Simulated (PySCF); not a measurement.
# C2H5O (ethoxy radical), step by step

Aim: a transition-state search (UHF/BFD-VDZ), then the harmonic vibrations, then a reaction path (UHF/BFD-VDZ), then the energy (UHF/BFD-VDZ), then a single-point energy (UCCSD(T)/BFD-VDZ), then a single-point energy of C2H5O (ethoxy radical). The job is set up through a Python script.

The calculation is run with PySCF 2.14.0.

## Step 1: The system as given

C2H5O has 8 atoms, charge 0, and is taken as a doublet. As SMILES, `CC[O]`. The run starts from this shape.

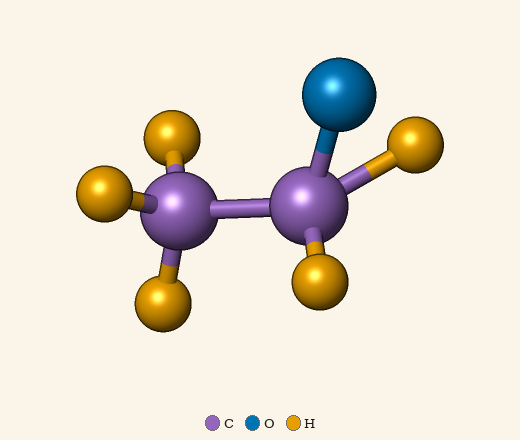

The structure, seen from a chosen angle (carbon purple, oxygen blue, hydrogen amber).

## Step 2: A transition-state search at UHF/BFD-VDZ (density fitting with aug-cc-pvtz-jkfit, core potential, max memory mb 1860) (run 1)

File input.py:

```python
from pyscf import gto, scf
from pyscf.geomopt.geometric_solver import kernel as optimise

mol = gto.M(
    atom='''
C     -0.448800     0.594100    -0.264500
C      0.392800    -0.560600     0.239800
O      1.676500    -0.263400     0.560000
H     -1.464700     0.263300    -0.495200
H     -0.010900     1.018500    -1.170000
H     -0.505800     1.382200     0.488700
H      1.400950    -1.235723    -0.304061
H     -0.061300    -1.039300     1.130100
''',
    spin=1,
    charge=0,
    verbose=3,
    ecp={'C': 'bfd', 'O': 'bfd', 'H': 'bfd'},
    basis='bfd-vdz',
    max_memory=1860,
)

mf = scf.UHF(mol)
mf = mf.density_fit(auxbasis='aug-cc-pvtz-jkfit')
converged, mol_eq = optimise(mf, maxsteps=60, transition=True, hessian=True)
print('converged:', converged)
print(mol_eq.tostring())

mf.reset(mol_eq)
mol = mol_eq
mf.kernel()
if not mf.converged:
    mf = mf.newton().run(mf.mo_coeff, mf.mo_occ)
e_tot = mf.e_tot
print(f'total energy: {e_tot:.8f} hartree')
```

Run with:

```bash
$ OMP_NUM_THREADS=1 python input.py
```

What it wrote:

```text
converged SCF energy = -29.598197769214  <S^2> = 0.80641283  2S+1 = 2.0556389

[... 65 lines left out ...]
converged SCF energy = -29.598197769294  <S^2> = 0.80641026  2S+1 = 2.0556364
[... 25 lines left out ...]
Ground State Electronic Energy    : E0                        =   -29.59819777 au (    -18573.1495 kcal/mol)
[... 81 lines left out ...]
converged SCF energy = -29.6049348328369  <S^2> = 0.79927073  2S+1 = 2.0486783
[... 100 lines left out ...]
Converged! =D
[... 1 line left out ...]
converged: True
C          -0.43545657        0.58140529       -0.27613449
C           0.38172242       -0.49810875        0.37063338
O           1.73520610       -0.30515239        0.47663354
[... 4 lines of this table left out ...]
H          -0.06571427       -1.06546707        1.17137659

converged SCF energy = -29.6065413224982  <S^2> = 0.79680115  2S+1 = 2.046266
total energy: -29.60654132 hartree
```

Wall time 2.7 min (1 thread of Arm Neoverse V2, shared host); peak memory 0.45 GiB.

Step by step:

```
step  energy from the first frame kept (eV)  largest force (eV/Å)
   0                                 0.0000                2.4323
   1                                 0.0137                1.9453
   2                                -0.0146                1.8993
   3                                -0.1065                1.6987
   4                                -0.1833                1.0683
   5                                -0.2207                0.3300
   6                                -0.2269                0.0880
   7                                -0.2270                0.0168
   8                                -0.2270                0.0039
```

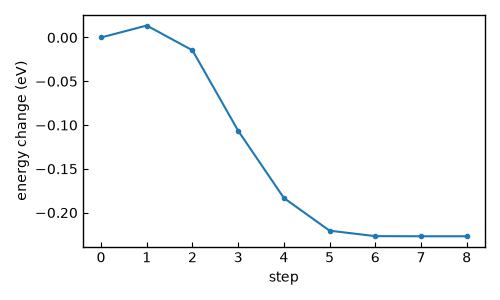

Energy along the run.

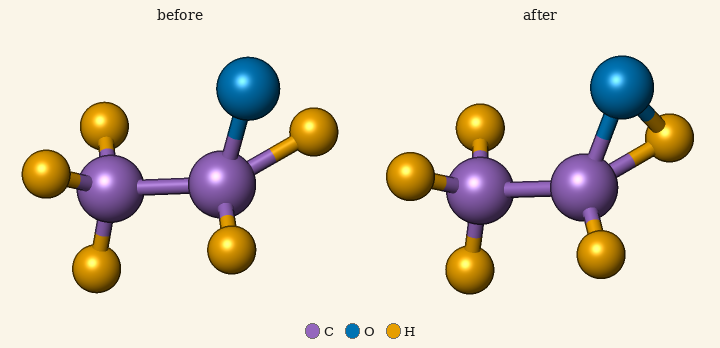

Before and after, at one scale.

After the run. Bond lengths: C1–C2 1.500 Å, C2–O3 1.371 Å, C1–H4 1.083 Å, C1–H5 1.082 Å, C1–H6 1.087 Å, C2–H7 1.280 Å, C2–H8 1.079 Å. Some angles: C1–C2–O3 118.0°, C1–C2–H7 121.8°, C1–C2–H8 118.2°, O3–C2–H7 53.2°, O3–C2–H8 115.2°, C2–C1–H4 110.6°, C2–C1–H5 110.8°, C2–C1–H6 109.9°, H7–C2–H8 114.2°, H4–C1–H5 109.2°.

## Step 3: The harmonic vibrations at UHF/BFD-VDZ (density fitting with aug-cc-pvtz-jkfit, core potential, max memory mb 1860) (run 2)

File run.py:

```python
from pyscf import gto, scf, symm
from pyscf.hessian import thermo

system = gto.M(
    atom='''
C   -1.021758   0.658929  -0.461817
C   -0.204579  -0.420585   0.184950
O    1.148905  -0.227628   0.290951
H   -2.010799   0.292407  -0.708484
H   -0.540793   1.016792  -1.362267
H   -1.131733   1.498739   0.219021
H    0.711507  -1.046893  -0.453144
H   -0.652015  -0.987943   0.985694
''',
    spin=1,
    basis='bfd-vdz',
    max_memory=1860,
    verbose=3,
    ecp='bfd',
    charge=0,
)

mf = scf.UHF(system)
mf = mf.density_fit(auxbasis='aug-cc-pvtz-jkfit')
mf.kernel()
if not mf.converged:
    mf = mf.newton().run(mf.mo_coeff, mf.mo_occ)

etot = mf.e_tot
print('Final energy', etot)
hess = mf.Hessian().kernel()
modes = thermo.harmonic_analysis(system, hess)
thermo.dump_normal_mode(system, modes)
symm.geom.TOLERANCE = 1e-3  # for the symmetry number
th = thermo.thermo(mf, modes['freq_au'], 500, 101325)
thermo.dump_thermo(system, th)
```

Run with:

```bash
$ OMP_NUM_THREADS=1 python run.py
```

What it wrote:

```text
converged SCF energy = -29.6065413224981  <S^2> = 0.79680121  2S+1 = 2.0462661
Final energy -29.60654132249806
[... 86 lines left out ...]
Gibbs free energy [Eh] -29.58930
```

Wall time 80 s (1 thread of Arm Neoverse V2, shared host); peak memory 0.44 GiB.

## Step 4: A reaction path at UHF/BFD-VDZ (density fitting with aug-cc-pvtz-jkfit, core potential, max memory mb 1860, path step 0.2 bohr*amu^0.5) (run 3)

File calc.py:

```python
# CC[O]
import numpy
from pyscf import gto, scf
from pyscf.hessian import thermo

mol = gto.Mole()
mol.atom = '''
C     -0.435457     0.581405    -0.276134
C      0.381722    -0.498109     0.370633
O      1.735206    -0.305152     0.476634
H     -1.424498     0.214883    -0.522801
H      0.045508     0.939268    -1.176584
H     -0.545432     1.421215     0.404704
H      1.297808    -1.124417    -0.267461
H     -0.065714    -1.065467     1.171377
'''
mol.charge = 0
mol.verbose = 3
mol.ecp = 'bfd'
mol.spin = 1
mol.max_memory = 1860
mol.basis = 'bfd-vdz'
mol.build()

mf = scf.UHF(mol)
mf = mf.density_fit(auxbasis='aug-cc-pvtz-jkfit')
mf.kernel()
if not mf.converged:
    mf = mf.newton().run(mf.mo_coeff, mf.mo_occ)
modes = thermo.harmonic_analysis(mol, mf.Hessian().kernel())
print('lowest modes (1/cm)', numpy.round(modes['freq_wavenumber'][:3], 1))
w = numpy.sqrt(mol.atom_mass_list(isotope_avg=True))[:, None]
mode = modes['norm_mode'][0] * w
mode /= numpy.linalg.norm(mode)
scanner = mf.nuc_grad_method().as_scanner()
x_ts, e_ts, ds = mol.atom_coords() * w, mf.e_tot, 0.2  # mass-weighted, bohr amu^1/2
path = []
for sign in (1, -1):
    x, e_old = x_ts + sign * ds * mode, e_ts
    for k in range(1, 21):
        e, g = scanner(mol.set_geom_(x / w, unit='bohr', inplace=False))
        if e > e_old:
            break
        path.append((sign * k * ds, e, x / w, g))
        d1 = -g / w / numpy.linalg.norm(g / w)
        g2 = scanner(mol.set_geom_((x + 0.5 * ds * d1) / w, unit='bohr', inplace=False))[1] / w  # midpoint rule
        x, e_old = x - ds * g2 / numpy.linalg.norm(g2), e
path.sort(key=lambda p: p[0])
print('s (bohr amu^1/2)   E - E(TS) (kcal/mol)')
for s, e, x, g in path:
    print('%7.2f %10.3f' % (s, (e - e_ts) * 627.5095))
for s, e, x, g in (path[0], path[-1]):
    print('end at s = %.2f' % s)
    print(mol.set_geom_(x, unit='bohr', inplace=False).tostring())
```

Run with:

```bash
$ OMP_NUM_THREADS=1 python calc.py
```

What it wrote:

```text
converged SCF energy = -29.606541322498  <S^2> = 0.79680121  2S+1 = 2.0462661
lowest modes (1/cm) [  0. +2572.5j 205.1   +0.j  454.8   +0.j ]

WARN: Mole.unit (angstrom) is changed to bohr

[... 36 lines left out ...]
converged SCF energy = -29.6309299116736  <S^2> = 0.76707878  2S+1 = 2.0170065
[... 93 lines left out ...]
WARN: Mole.unit (angstrom) is changed to bohr
[... 85 lines left out ...]
converged SCF energy = -29.6303071483017  <S^2> = 0.76538355  2S+1 = 2.0153248
[... 93 lines left out ...]
WARN: Mole.unit (angstrom) is changed to bohr
[... 85 lines left out ...]
converged SCF energy = -29.6769508018624  <S^2> = 0.75700635  2S+1 = 2.0069941
[... 16 lines left out ...]
WARN: Mole.unit (angstrom) is changed to bohr

C          -0.42676679        0.58251037       -0.27060013
C           0.41569022       -0.54396591        0.32162362
O           1.75157389       -0.26389076        0.51336452
[... 4 lines of this table left out ...]
H          -0.02522650       -0.97208175        1.21188798
end at s = 1.40

WARN: Mole.unit (angstrom) is changed to bohr

C          -0.43830362        0.58629911       -0.27378124
C           0.35037836       -0.48269998        0.39191756
O           1.71932037       -0.32987531        0.45316406
[... 4 lines of this table left out ...]
H          -0.08033135       -1.06167494        1.18962719
```

Wall time 6.3 min (1 thread of Arm Neoverse V2, shared host); peak memory 0.44 GiB.

Step by step:

```
step  energy from the first frame kept (eV)  largest force (eV/Å)
   0                                 0.0000                1.0456
   1                                 0.0573                1.1912
   2                                 0.1862                1.7250
   3                                 0.3834                2.1820
   4                                 0.6527                2.7311
   5                                 0.9910                3.2879
   6                                 1.3814                3.6314
   7                                 1.7807                3.4057
   8                                 2.1026                2.1961
   9                                 2.0991                2.2800
  10                                 1.7661                3.5023
  11                                 1.3662                3.5810
  12                                 0.9940                3.1255
  13                                 0.6852                2.4819
  14                                 0.4518                1.7746
  15                                 0.2988                1.3787
```

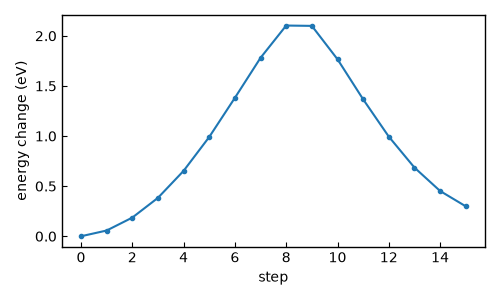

Energy along the run.

## Step 5: A single-point energy at UHF/BFD-VDZ (density fitting with aug-cc-pvtz-jkfit, core potential, max memory mb 1860) (run 4)

File input.py:

```python
from pyscf import gto

mol = gto.M(
    atom='''
C       -0.448800       0.594100      -0.264500
C        0.392800      -0.560600       0.239800
O        1.676500      -0.263400       0.560000
H       -1.464700       0.263300      -0.495200
H       -0.010900       1.018500      -1.170000
H       -0.505800       1.382200       0.488700
H        0.422200      -1.394700      -0.489000
H       -0.061300      -1.039300       1.130100
''',
    ecp={'C': 'bfd', 'O': 'bfd', 'H': 'bfd'},
    max_memory=1860,
    basis='bfd-vdz',
    charge=0,
    spin=1,
    verbose=3,
)

calc0 = mol.UHF()
calc0 = calc0.density_fit(auxbasis='aug-cc-pvtz-jkfit')
calc0.kernel()
if not calc0.converged:
    calc0 = calc0.newton().run(calc0.mo_coeff, calc0.mo_occ)

e_tot = calc0.e_tot
print('E(%s) = %.9f' % ('HF', e_tot))
```

Run with:

```bash
$ OMP_NUM_THREADS=1 python input.py
```

What it wrote:

```text
converged SCF energy = -29.6887132214892  <S^2> = 0.75861739  2S+1 = 2.0085989
E(HF) = -29.688713221
```

It took 2.2 s on 1 thread of Arm Neoverse V2, shared host; peak memory 0.14 GiB.

## Step 6: The energy at UCCSD(T)/BFD-VDZ (core potential, max memory mb 1860) (run 5)

File start.xyz:

```xyz
8

C     -0.435457     0.581405    -0.276134
C      0.381722    -0.498109     0.370633
O      1.735206    -0.305152     0.476634
H     -1.424498     0.214883    -0.522801
H      0.045508     0.939268    -1.176584
H     -0.545432     1.421215     0.404704
H      1.297808    -1.124417    -0.267461
H     -0.065714    -1.065467     1.171377
```

File run.py:

```python
from pyscf import gto, cc

molecule = gto.M(
    atom='start.xyz',
    max_memory=1860,
    ecp={'C': 'bfd', 'O': 'bfd', 'H': 'bfd'},
    verbose=3,
    basis='bfd-vdz',
    spin=1,
)

hf = molecule.UHF()
hf.max_cycle = 100
hf.kernel()

mycc = cc.CCSD(hf)
mycc.kernel()
e_t = mycc.ccsd_t()
energy = mycc.e_tot + e_t
print('E(%s) = %.9f' % ('CCSD(T)', energy))
```

Run with:

```bash
$ OMP_NUM_THREADS=1 python run.py
```

What it wrote:

```text
converged SCF energy = -29.6065565804889  <S^2> = 0.7968019  2S+1 = 2.0462667
E(UCCSD) = -30.1035345802807  E_corr = -0.496977999791817
UCCSD(T) correction = -0.013747185132141
E(CCSD(T)) = -30.117281765
```

It took 55 s on 1 thread of Arm Neoverse V2, shared host; peak memory 0.81 GiB.

## Step 7: A single-point energy at UCCSD(T)/BFD-VDZ (core potential, max memory mb 1860) (run 6)

File geometry.xyz:

```xyz
8

C     -0.448800     0.594100    -0.264500
C      0.392800    -0.560600     0.239800
O      1.676500    -0.263400     0.560000
H     -1.464700     0.263300    -0.495200
H     -0.010900     1.018500    -1.170000
H     -0.505800     1.382200     0.488700
H      0.422200    -1.394700    -0.489000
H     -0.061300    -1.039300     1.130100
```

File job.py:

```python
# CC[O]
from pyscf import gto, scf, cc

mol = gto.M(
    atom='geometry.xyz',
    ecp={'C': 'bfd', 'O': 'bfd', 'H': 'bfd'},
    verbose=3,
    spin=1,
    max_memory=1860,
    symmetry=True,
    basis='bfd-vdz',
)

myscf = scf.UHF(mol)
myscf.max_cycle = 100
myscf.kernel()

mycc = cc.CCSD(myscf)
mycc.kernel()
e_t = mycc.ccsd_t()
etot = mycc.e_tot + e_t
print('E = %.10f Eh' % etot)
```

Run with:

```bash
$ OMP_NUM_THREADS=1 python job.py
```

What it wrote:

```text
converged SCF energy = -29.6887268190006  <S^2> = 0.7586179  2S+1 = 2.0085994
E(UCCSD) = -30.16284536725993  E_corr = -0.4741185482593487
UCCSD(T) correction = -0.0113571887632528
E = -30.1742025560 Eh
```

Run time: 57 s. Hardware: 1 thread of Arm Neoverse V2, shared host; peak memory 0.79 GiB.

## Step 8: What came out

```
                                                                           quantity                   value
                                        run 1, UHF/BFD-VDZ: total energy at the end            -29.60654 Eh
                                                  run 1, UHF/BFD-VDZ: dipole moment                  2.19 D
                             run 1, UHF/BFD-VDZ: HOMO energy (highest over α and β)                -9.82 eV
                              run 1, UHF/BFD-VDZ: LUMO energy (lowest over α and β)                 3.75 eV
                                                           run 1, UHF/BFD-VDZ: ⟨S²⟩                   0.797
                                     run 2, UHF/BFD-VDZ: lowest harmonic wavenumber  2572i cm⁻¹ (imaginary)
                                    run 2, UHF/BFD-VDZ: highest harmonic wavenumber               3262 cm⁻¹
                                     run 3, UHF/BFD-VDZ: energy at the saddle point            -29.60654 Eh
                                                   run 4, UHF/BFD-VDZ: total energy            -29.68871 Eh
                                                  run 4, UHF/BFD-VDZ: dipole moment                  2.00 D
                             run 4, UHF/BFD-VDZ: HOMO energy (highest over α and β)               -11.96 eV
                              run 4, UHF/BFD-VDZ: LUMO energy (lowest over α and β)                 3.08 eV
                                                           run 4, UHF/BFD-VDZ: ⟨S²⟩                   0.759
                                              run 5, UCCSD(T)/BFD-VDZ: total energy            -30.11728 Eh
                      run 5, UCCSD(T)/BFD-VDZ: dipole moment (Hartree–Fock density)                  2.19 D
run 5, UCCSD(T)/BFD-VDZ: HOMO energy (Hartree–Fock orbitals) (highest over α and β)                -9.82 eV
 run 5, UCCSD(T)/BFD-VDZ: LUMO energy (Hartree–Fock orbitals) (lowest over α and β)                 3.75 eV
                                        run 5, UCCSD(T)/BFD-VDZ: correlation energy              -510.7 mEh
                                            run 5, UCCSD(T)/BFD-VDZ: (T) correction              -13.75 mEh
                                                      run 5, UCCSD(T)/BFD-VDZ: ⟨S²⟩                   0.797
                                             run 5, UCCSD(T)/BFD-VDZ: T1 diagnostic                   0.016
                                              run 6, UCCSD(T)/BFD-VDZ: total energy            -30.17420 Eh
                      run 6, UCCSD(T)/BFD-VDZ: dipole moment (Hartree–Fock density)                  2.00 D
run 6, UCCSD(T)/BFD-VDZ: HOMO energy (Hartree–Fock orbitals) (highest over α and β)               -11.96 eV
 run 6, UCCSD(T)/BFD-VDZ: LUMO energy (Hartree–Fock orbitals) (lowest over α and β)                 3.08 eV
                                        run 6, UCCSD(T)/BFD-VDZ: correlation energy              -485.5 mEh
```

In words: Mulliken charges (run 1, UHF/BFD-VDZ) run from -0.40 on O3 to +0.22 on H7. 1 mode is imaginary (lowest 2572i cm⁻¹): a first-order saddle point. Mulliken charges (run 2, UHF/BFD-VDZ) run from -0.40 on O3 to +0.22 on H7; they depend strongly on the basis. Mulliken charges (run 4, UHF/BFD-VDZ) run from -0.26 on O3 to +0.19 on C2; they depend strongly on the basis. Mulliken charges (run 5, UCCSD(T)/BFD-VDZ) of the mean-field density run from -0.40 on O3 to +0.22 on H7. The triples (run 5, UCCSD(T)/BFD-VDZ) make up 2.7 % of the correlation energy.
